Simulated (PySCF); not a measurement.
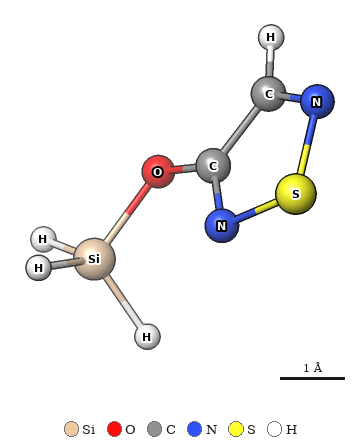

Figure 1. The input geometry (ball-and-stick view, seen at a tilt). Bond lengths as drawn: C–C 1.44 Å, C–H 1.09 Å, C–N 1.31 Å, C–O 1.33 Å, H–Si 1.49 Å, N–S 1.65 Å and O–Si 1.71 Å.

## Core-level calculation, with input and output: C₂H₄N₂OSSi

The run: core-level calculation of C₂H₄N₂OSSi. Method and program: delta-SCF UKS SCAN, pcX-2 on the ionised atom, pcseg-1 elsewhere, non-relativistic (PySCF 2.14.0).

It belongs to a series of runs on one base structure; here: no relativity. Figures and captions count atoms from 1; the log counts them from 0 in places.

The input
```
{"job": {"kind": "xps", "x2c": false}, "charge": 0, "multiplicity": 1}
Si    -1.198551    -0.586264    -0.793090
O     -0.150462     0.381055     0.147041
C      1.158683     0.162678     0.140579
C      2.095694     0.932025     0.913120
N      3.334023     0.543672     0.756381
S      3.338318    -0.718413    -0.303186
N      1.713411    -0.782806    -0.576956
H     -1.103161    -2.006564    -0.361998
H     -2.540182    -0.026336    -0.486548
H     -0.874839    -0.432539    -2.236686
H      1.834556     1.761534     1.573177
```

The first line tells a small driver script what to run in PySCF; the rest is the geometry in Å.

Hardware: 1 CPU thread, shared host.

Run as:
```bash
OMP_NUM_THREADS=1 python <driver script> task.json out
```

Output
```
ground state, core basis on atom 0 (Si), 168 functions
  cycle   1  E = -950.84167929  |g| = 6.83e-01
  cycle   2  E = -950.63363300  |g| = 1.18e+00
  cycle   3  E = -950.89800670  |g| = 2.63e-01
  cycle   4  E = -950.90614419  |g| = 1.95e-01
  cycle   5  E = -950.91503359  |g| = 4.75e-02
  cycle   6  E = -950.91547897  |g| = 2.23e-02
  cycle   7  E = -950.91559156  |g| = 7.19e-03
  cycle   8  E = -950.91560337  |g| = 2.73e-03
  cycle   9  E = -950.91560784  |g| = 8.50e-04
  cycle  10  E = -950.91560563  |g| = 2.91e-04
  E(ground) = -950.93687023 Eh
hole in Si 1s of atom 0
[... 150 cycles left out ...]
  cycle   4  E = -935.77046191  |g| = 6.59e-01
  cycle   5  E = -935.98565424  |g| = 1.80e-01
  cycle   6  E = -935.99454784  |g| = 1.16e-01
  cycle   7  E = -936.00096754  |g| = 4.45e-02
  cycle   8  E = -936.00180161  |g| = 2.12e-02
  cycle   9  E = -936.00200774  |g| = 6.43e-03
  cycle  10  E = -936.00203078  |g| = 2.90e-03
  cycle  11  E = -936.00203707  |g| = 1.41e-03
  cycle  12  E = -936.00204001  |g| = 6.16e-04
  cycle  13  E = -936.00204091  |g| = 2.59e-04
  E(ion) = -936.06290094 Eh   <S^2> = 0.7790   hole on atom = 1.000   binding energy = 405.081 eV
```

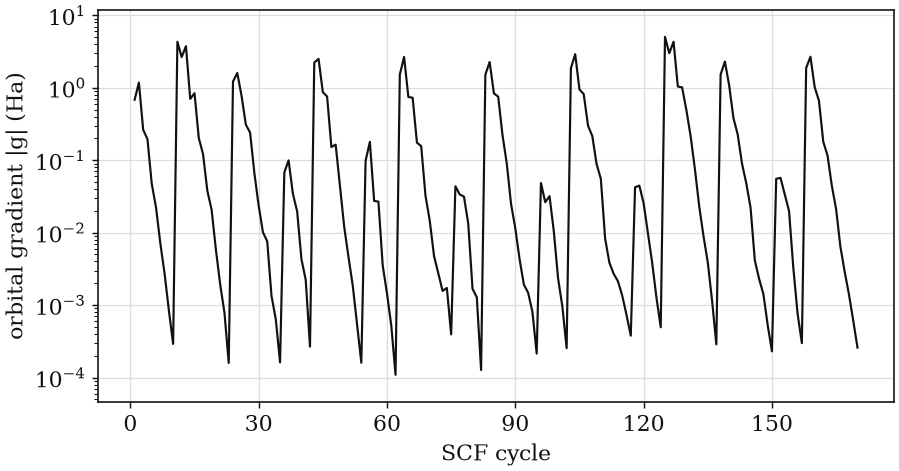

Figure 2. Convergence of the self-consistent field: orbital gradient |g| against the SCF cycle. All cycles printed in the log are drawn one after another.

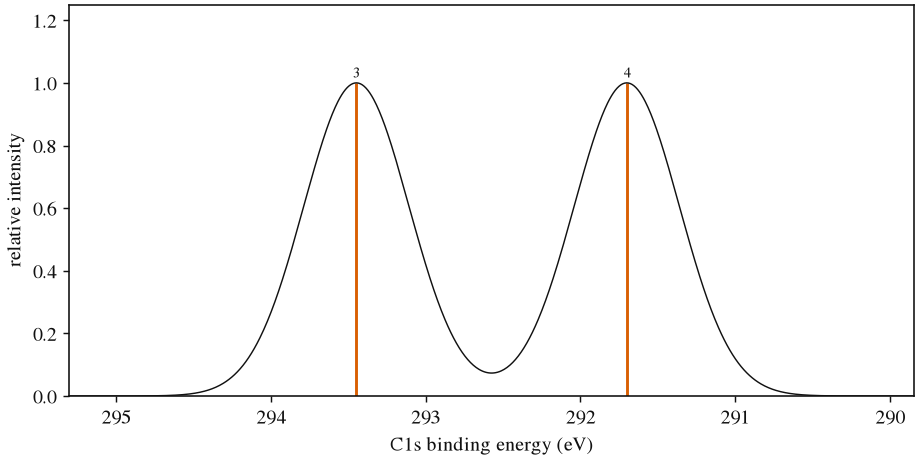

Figure 3. C1s binding energies by ΔSCF of the atoms computed, labelled by atom number, with a Gaussian envelope of 0.8 eV full width. They run from 291.70 eV (atom 4) to 293.45 eV (atom 3).

Results in brief

- outcome: converged
- wall time: 56 s
- peak memory: 0.62 GiB

Hardware: one thread of Arm Neoverse V1. The machine was shared with other jobs.
